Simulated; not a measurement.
## W(100) with 4 layers of random W-Ru, 2x2: scattering by chemical disorder

Wanted: resistance against the alloy's length, first W(100) with 4 layers of random W-Ru, 2x2.

Calculated with an electronic-structure code; plane-wave DFT, PBE, PAW files; ballistic transport by layer matching (Landauer), zero bias; PAW set soft_1.

### 1. Starting point

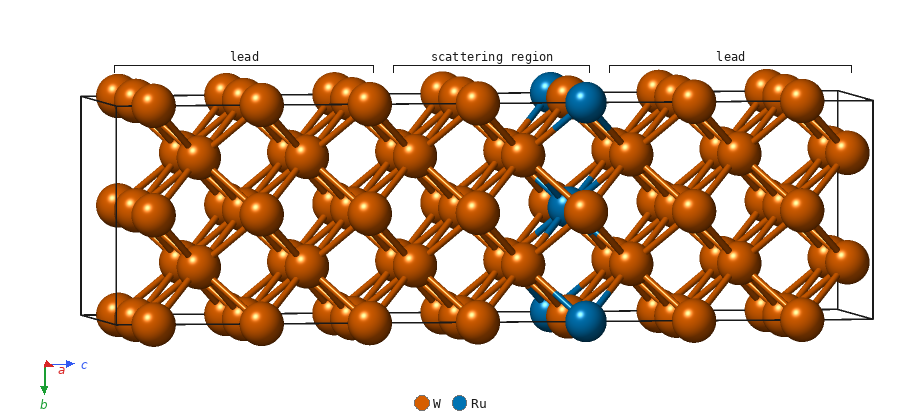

The cell as given, from the side, with the c axis across the page (tungsten orange, ruthenium blue). Some periodic images of atoms are drawn too.

The cell holds 56 atoms: 54 W and 2 Ru. Cell: a = 6.330 Å, b = 6.330 Å, c = 22.154 Å, α = 90.0°, β = 90.0°, γ = 90.0°. It derives from W. Regions: lead, 40 atoms (40 W); scattering region, 16 atoms (14 W and 2 Ru). The structure is stacked along c, and the current runs across the ab planes.

### 2. With 4 alloy layers

In 4 layers a share of 0.125 of the sites is given to Ru at random. The layers about the cell's end stay perfect and serve as the lead. Energies from -0.05 to 0.05 eV in steps of 0.05 eV are too few for the program's thermal sum, so it prints no conductance; for a metal the transmission near the Fermi level serves, at a fraction of the cost.

Input file input.yaml:

```yaml
crystal:
  lattice:
    - [6.3296, 0.0, 0.0]
    - [0.0, 6.3296, 0.0]
    - [0.0, 0.0, 22.1536]
  atoms:
    - { symbol: W, position: [0.0, 0.0, 0.0357142857] }
    - { symbol: W, position: [0.0, 0.5, 0.0357142857] }
    - { symbol: W, position: [0.5, 0.0, 0.0357142857] }
    - { symbol: W, position: [0.5, 0.5, 0.0357142857] }
    - { symbol: W, position: [0.25, 0.25, 0.1071428571] }
    - { symbol: W, position: [0.25, 0.75, 0.1071428571] }
    - { symbol: W, position: [0.75, 0.25, 0.1071428571] }
    - { symbol: W, position: [0.75, 0.75, 0.1071428571] }
    - { symbol: W, position: [0.0, 0.0, 0.1785714286] }
    - { symbol: W, position: [0.0, 0.5, 0.1785714286] }
    - { symbol: W, position: [0.5, 0.0, 0.1785714286] }
    - { symbol: W, position: [0.5, 0.5, 0.1785714286] }
    - { symbol: W, position: [0.25, 0.25, 0.25] }
    - { symbol: W, position: [0.25, 0.75, 0.25] }
    - { symbol: W, position: [0.75, 0.25, 0.25] }
    - { symbol: W, position: [0.75, 0.75, 0.25] }
    - { symbol: W, position: [0.0, 0.0, 0.3214285714] }
    - { symbol: W, position: [0.0, 0.5, 0.3214285714] }
    - { symbol: W, position: [0.5, 0.0, 0.3214285714] }
    - { symbol: W, position: [0.5, 0.5, 0.3214285714] }
    - { symbol: W, position: [0.25, 0.25, 0.3928571429] }
    - { symbol: W, position: [0.25, 0.75, 0.3928571429] }
    - { symbol: W, position: [0.75, 0.25, 0.3928571429] }
    - { symbol: W, position: [0.75, 0.75, 0.3928571429] }
    - { symbol: W, position: [0.0, 0.0, 0.4642857143] }
    - { symbol: W, position: [0.0, 0.5, 0.4642857143] }
    - { symbol: W, position: [0.5, 0.0, 0.4642857143] }
    - { symbol: W, position: [0.5, 0.5, 0.4642857143] }
    - { symbol: W, position: [0.25, 0.25, 0.5357142857] }
    - { symbol: W, position: [0.25, 0.75, 0.5357142857] }
    - { symbol: W, position: [0.75, 0.25, 0.5357142857] }
    - { symbol: W, position: [0.75, 0.75, 0.5357142857] }
    - { symbol: Ru, position: [0.0, 0.0, 0.6071428571] }
    - { symbol: W, position: [0.0, 0.5, 0.6071428571] }
    - { symbol: W, position: [0.5, 0.0, 0.6071428571] }
    - { symbol: Ru, position: [0.5, 0.5, 0.6071428571] }
    - { symbol: W, position: [0.25, 0.25, 0.6785714286] }
    - { symbol: W, position: [0.25, 0.75, 0.6785714286] }
    - { symbol: W, position: [0.75, 0.25, 0.6785714286] }
    - { symbol: W, position: [0.75, 0.75, 0.6785714286] }
    - { symbol: W, position: [0.0, 0.0, 0.75] }
    - { symbol: W, position: [0.0, 0.5, 0.75] }
    - { symbol: W, position: [0.5, 0.0, 0.75] }
    - { symbol: W, position: [0.5, 0.5, 0.75] }
    - { symbol: W, position: [0.25, 0.25, 0.8214285714] }
    - { symbol: W, position: [0.25, 0.75, 0.8214285714] }
    - { symbol: W, position: [0.75, 0.25, 0.8214285714] }
    - { symbol: W, position: [0.75, 0.75, 0.8214285714] }
    - { symbol: W, position: [0.0, 0.0, 0.8928571429] }
    - { symbol: W, position: [0.0, 0.5, 0.8928571429] }
    - { symbol: W, position: [0.5, 0.0, 0.8928571429] }
    - { symbol: W, position: [0.5, 0.5, 0.8928571429] }
    - { symbol: W, position: [0.25, 0.25, 0.9642857143] }
    - { symbol: W, position: [0.25, 0.75, 0.9642857143] }
    - { symbol: W, position: [0.75, 0.25, 0.9642857143] }
    - { symbol: W, position: [0.75, 0.75, 0.9642857143] }
kpoints:
  mp_grid: { grid: [4, 4, 1] }
hamiltonian:
  xc: pbe
  pseudopotentials: { kind: paw, paw: { folder: soft_1 } }
scf:
  occupations: { method: fermi_dirac, width: 0.1 }
output:
  transmission: { leads: [[0, 4]], kmesh: [8, 8], e_range: [-0.05, 0.05], de: 0.05 }
  write_potential: true
  write_density: true
  volumetric_format: npy
```

Run with:

```sh
$ dft run input.yaml --threads 4 --pin off --max-ram 15360MiB --backend cpu --events-out ev --progress --plain --runs-dir out
```

Numbers of over 12 decimals in the logs are rounded to 6 here.

Output:

```text
Engine: dft, aarch64-unknown-linux-gnu
Pseudopotentials: kind: paw
Pseudopotential: W, paw, valence charge 14, recommended cutoff 420 eV (normal), soft_1/W.paw
Pseudopotential: Ru, paw, valence charge 16, recommended cutoff 420 eV (normal), soft_1/Ru.paw
Functional definition: PBE
  parameter kappa = 0.804
  parameter beta = 0.066725
  exchange = pbe_x(kappa = kappa, mu = beta*pi^2/3)
  correlation = pbe_c(beta = beta)
Crystal: 56 atoms, lattice volume = 887.558 Å³
Basis set: ecut = 420 eV, 17351 PW (Γ)
Bands: 473, of which v1, the nominal top of the filled ones, is band 394 counted from 1 (393 counted from 0)
Symmetry: 32 space group operations
Space group: P4/mmm (ITA 123), of the structure as read, at distance tolerance 9.6e-5 Å
k-points: 6 of 16
Non-local potential: W, projectors of the file, l = 0: 3, l = 1: 2, l = 2: 2, l = 3: 1
Non-local potential: Ru, projectors of the file, l = 0: 3, l = 1: 2, l = 2: 2, l = 3: 1
PAW form: soft (Blöchl's): semilocal exchange-correlation on the pseudo side does not see the compensation charge
PAW one-centre angular grid: W, 590 points (default); XC on 64 Gauss nodes
PAW one-centre angular grid: Ru, 590 points (default); XC on 64 Gauss nodes
Initial density: superposition of atomic densities (chi_scale 0.1, normalization cell, long waves kept (reshape's long-wave potential 0.78 eV rms))
Initial wavefunctions: pseudopotential atomic-orbital guess
Functional: x = pbe(κ = 0.804, μ = 0.219515), c = pbe(β = 0.066725)
SCF iter   1: F=—  HF=-572615.045371 eV  |F-HF|=—  |Δ(HF+E_count)|=         —  Δρ=6.83e-2  dr2=6.59e2  ethr=3.10e-3  ⟨swp⟩=5.0  Hψ=10430  notcnv=0
preconditioner: auto → Kerker (q_TF=auto, 2.675 Å⁻¹)  [metal: Δε(μ)=0.044 eV  Ē_g=5.272 eV  σ=0.100 eV  W_gap=0.11  n_scr=294 (ndim 8)  ℏωp=23.0 eV  f_vac=0.000  D(μ)=32.67/eV (n_scr^D=262)]
SCF iter   2: F=—  HF=-572603.568687 eV  |F-HF|=—  |Δ(HF+E_count)|=    1.15e1  Δρ=4.24e-2  dr2=3.16e2  ethr=3.10e-3  ⟨swp⟩=3.0  Hψ=4656  notcnv=0  defer=25
SCF iter   3: F=—  HF=-572595.924936 eV  |F-HF|=—  |Δ(HF+E_count)|=    7.64e0  Δρ=6.91e-3  dr2=6.45e0  ethr=3.10e-3  ⟨swp⟩=2.8  Hψ=7182  notcnv=0  defer=13
SCF iter   4: F=—  HF=-572595.712000 eV  |F-HF|=—  |Δ(HF+E_count)|=   2.13e-1  Δρ=1.58e-3  dr2=2.39e-1  ethr=8.19e-4  ⟨swp⟩=2.0  Hψ=3154  notcnv=0  defer=5
SCF iter   5: F=—  HF=-572595.705688 eV  |F-HF|=—  |Δ(HF+E_count)|=   6.31e-3  Δρ=6.58e-4  dr2=1.64e-2  ethr=3.03e-5  ⟨swp⟩=1.5  Hψ=2838  notcnv=0  defer=5
SCF iter   6: F=—  HF=-572595.704766 eV  |F-HF|=—  |Δ(HF+E_count)|=   9.22e-4  Δρ=1.23e-4  dr2=4.42e-4  ethr=2.08e-6  ⟨swp⟩=1.8  Hψ=4314  notcnv=0  defer=5
SCF iter   7: F=—  HF=-572595.704652 eV  |F-HF|=—  |Δ(HF+E_count)|=   1.14e-4  Δρ=2.91e-5  dr2=4.55e-5  ethr=5.61e-8  ⟨swp⟩=2.0  Hψ=4532  notcnv=0  defer=5
SCF iter   8: F=—  HF=-572595.704030 eV  |F-HF|=—  |Δ(HF+E_count)|=   6.23e-4  Δρ=6.27e-6  dr2=4.99e-6  ethr=5.77e-9  ⟨swp⟩=1.7  Hψ=2847  notcnv=0  defer=5
SCF iter   9: F=—  HF=-572595.704030 eV  |F-HF|=—  |Δ(HF+E_count)|=   2.49e-7  Δρ=1.71e-6  dr2=4.34e-7  ethr=6.33e-10  ⟨swp⟩=1.3  Hψ=2837  notcnv=0  defer=5
SCF iter  10: F=-572595.704030 eV  HF=-572595.704030 eV  |F-HF|=3.61e-9  |Δ(HF+E_count)|=   1.20e-8  Δρ=3.21e-7  dr2=3.94e-9  ethr=1.27e-11  ⟨swp⟩=5.5  Hψ=6000  notcnv=0
SCF 1 converged in 10 iterations: F = -572595.704030 eV  dr2 = 3.94e-9
  greatest PAW one-centre occupation: 1.000 electrons in one spin orbital (limit 2), on the Ru atom at site 35 (counted from 0), in its partial waves of l = 0
transmission: 51 of 450 steps passed
transmission: 90 of 450 steps passed
[...]
transmission: 450 of 450 steps passed
SCF converged after 10 iterations
Free energy (F): -572595.704030 eV
Harris-Foulkes:  -572595.704030 eV  (|F-HF|=3.61e-9)
Internal energy: -572594.510296 eV  (E = F + TS)
E sigma→0 (E₀):  -572595.107163 eV
Entropy (-TS):   -1.193734 eV (-21.317 meV/atom)
Fermi energy:    22.380524 eV
--- Per-component energies (eV) ---
  E_band       = -4762.480712
  E_kinetic    = 23686.942912
  E_local      = -32261.102901  (includes V_loc(G=0)·N_el)
  E_nonlocal   = -550.679631
  E_hartree    = 13316.107963
  E_xc         = -14796.164262
  E_vxc        = -12922.719027  (∫ρ·V_xc dr)
  E_paw        = -470206.984515  (= ΣΔE_a)
  E_vpaw       = -9347.146676  (= ΣTr[D̂ρ^β])
  E_aug_tail   = 0.009243  (compensation charges beyond the density's cutoff)
  E_ewald      = -91782.639104
  E_smearing   = -1.193734  (= −TS)
  E_closure    = 0.000000  (closes the sum)
  Σ components = -572595.704030   (vs F -572595.704030, Δ=0.00e0)
--- Band table (eV; the first three rows and the last of 6) ---
  k-point 0: bands = [... 390 lower, 22.2585, 22.2997, 22.2997, 22.3249, 22.3249, 22.3561, 22.4718, 22.5122, ... 75 higher]
  k-point 1: bands = [... 390 lower, 22.1388, 22.1700, 22.2518, 22.2560, 22.2965, 22.3262, 22.3781, 22.3881, ... 75 higher]
  k-point 2: bands = [... 390 lower, 22.2696, 22.2696, 22.4564, 22.4564, 22.5949, 22.5949, 22.6294, 22.6294, ... 75 higher]
  k-point 5: bands = [... 390 lower, 21.6505, 21.6505, 22.2757, 22.2757, 22.4712, 22.4712, 22.8968, 22.8968, ... 75 higher]
--- Transmission ---
  basis      : 349 plane waves across, 30 finite elements along
  points     : 15, standing for a mesh of 8 x 8
  energies   : 3 from -0.050000 to 0.050000 eV about the Fermi level, 0.050000 eV apart; the leads are filled to 0.000000 eV, and channels, transmission and decay are at 0.000000 eV
  crystal 0  : W4, at the sites [0, 4], period 1.5824 Å, over 20.57 Å; its Hamiltonian steps by up to 4.7 meV
    offset         : up to 0.0000 Å between an atom of the period and one for which it stands
    channels       : 5.656250e0 a spin
    conductance    : none, the energies end too early or step too widely for 300 K: set another output.transmission.e_range or a lower de, or, where they end at an eighth of basis.ecutwfc, a higher one
    slowest decay  : 0.0310 /Å at (0.5000, 0.5000)
  junction   : crystal 0 to crystal 0, 2.47 to 23.04 Å
    transmission   : 3.771406e0 a spin
    conductance    : none, the energies end too early or step too widely for 300 K: set another output.transmission.e_range or a lower de, or, where they end at an eighth of basis.ecutwfc, a higher one
```

The job ended after 6.7 min (4 threads of Arm Neoverse V1, shared host; peak memory 7.6 GiB).

Numbers from this step:

```yaml
free_energy: -572595.7040 eV
energy_at_zero_smearing: -572595.1072 eV
fermi_energy: 22.38 eV
cell_area: 40.06 Å²
transmission_per_spin_nearest_the_fermi_level: 3.771
open_channels_per_spin_nearest_the_fermi_level: 5.656
step_of_the_lead_s_potential: 4.7 meV
```

Per spin. Table of transmission, zone mean by energy, zero at the Fermi level:

```tsv
energy (eV)	transmission, zone mean
-0.0500	3.85
0.0000	3.77
0.0500	3.79
```

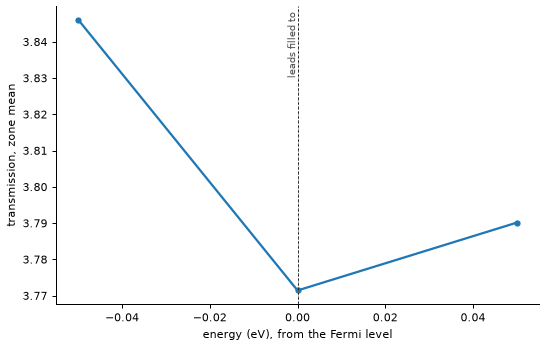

Transmission, zone mean, plotted against energy.

Per spin. Table of open channels, zone mean, lead by energy, zero at the Fermi level:

```tsv
energy (eV)	open channels, zone mean, lead
-0.0500	5.03
0.0000	5.66
0.0500	5.53
```

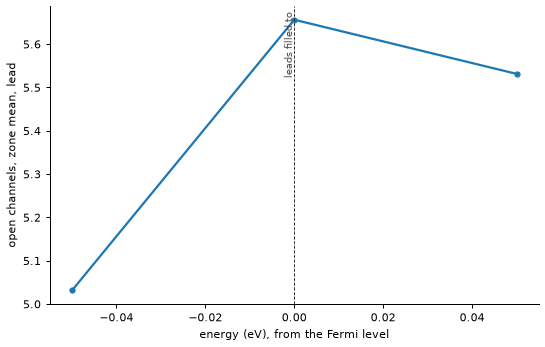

Open channels, zone mean, lead against energy.

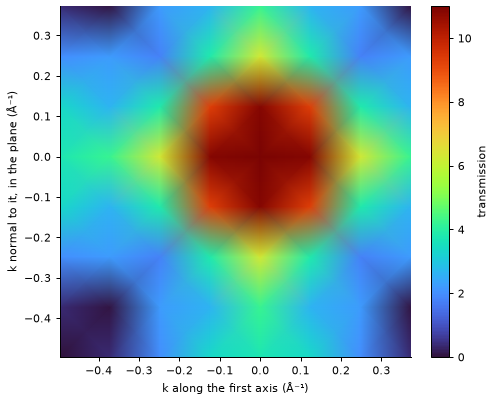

Transmission over k1 and k2. At 0.0000 eV from the Fermi level.

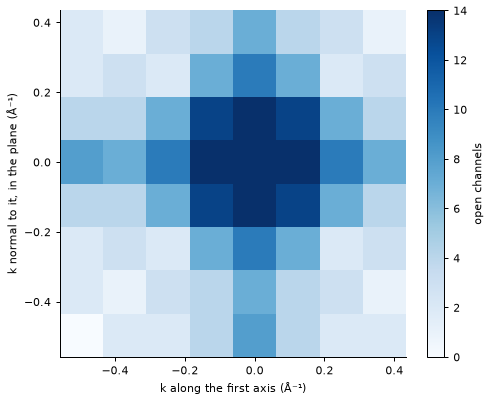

Open channels over k1 and k2. At 0.0000 eV from the Fermi level.

Over the solved energies the transmission per spin lies between 3.77 and 3.85, out of 5.41 channels of the lead on average (up to 5.66).

(Part 1 of 2 ends here.)

[Logs are printed without paths, hosts, clocks, repeated set-up lines and the standing remarks that a program may print on its own settings, such as how far it seeks lower states.]

[Hosts, paths, dates, database ids (printed as entryN), source tags and the programs' standing remarks are cut or masked in the printed files.]
